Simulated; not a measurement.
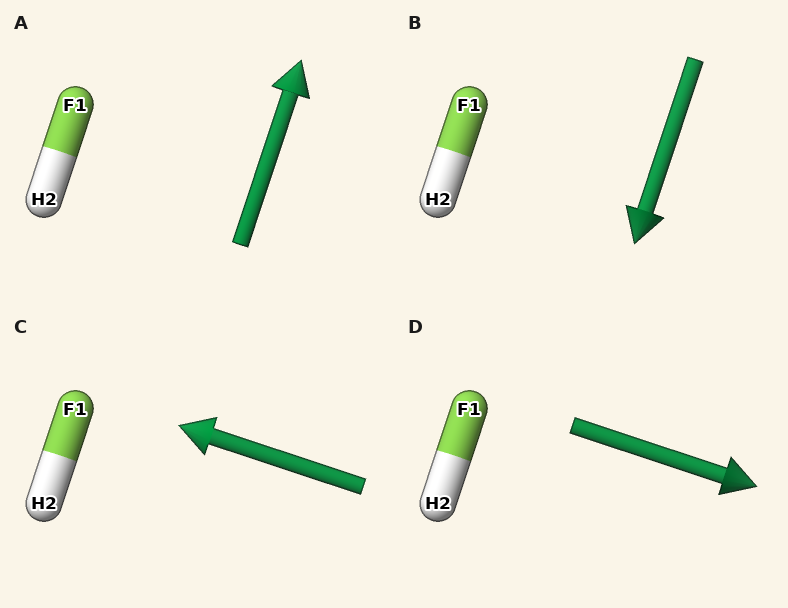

The same molecule four times, each with an arrow. Computed geometry: PBE0-D4/def2-TZVP optimisation. Properties computed with RKS PBE0-D4/def2-TZVP.

### Which arrow points along the dipole moment, from the negative to the positive end?

B. The dipole moment is 1.93 D; it points from the side of F1 to the side of H2 (the outermost atoms at the two ends).

Time and hardware: the PBE0-D4/def2-TZVP relaxation behind this (2 atoms in its input) took 0.65 s of wall time on 4 threads of Arm Neoverse V1. The host was shared, and the program was a development build.
